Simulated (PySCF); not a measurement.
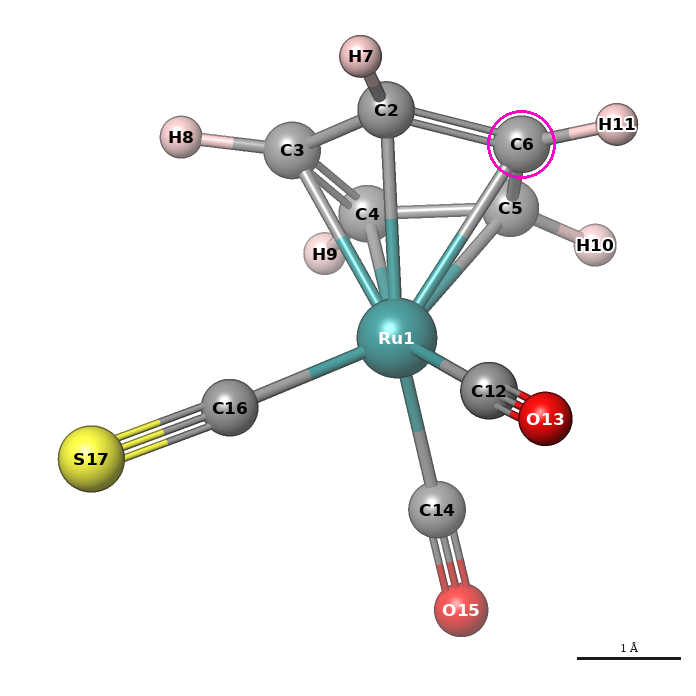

Orthographic view. Distant atoms are faded towards the background colour. Charge +1, singlet. The geometry was computed by an optimisation with PBE0-D3(BJ)/def2-SVP. No frequency run is at hand to confirm it as a minimum.

Name the neighbours of the circled atom.

Answer. The circled atom is C6; it is bonded to Ru1, C2, C5, H11.

Which atom is nearest the viewer?

Answer. O13, 2.8 Å in front of the mean position.

Which atom is farthest from the viewer?

Answer. H9, 2.5 Å behind the mean position.

Of C3 and C4, which is nearer the viewer?

Answer. C3; the bond to C4 points away from the viewer, so it looks shorter than its 1.42 Å.

Run time: the PBE0-D3(BJ)/def2-SVP geometry optimisation behind this (17 atoms in its input) took 28 min on one thread of Intel Xeon at 2.5 GHz, with a peak memory of 1.4 GiB. The host was shared, so the time is rough.
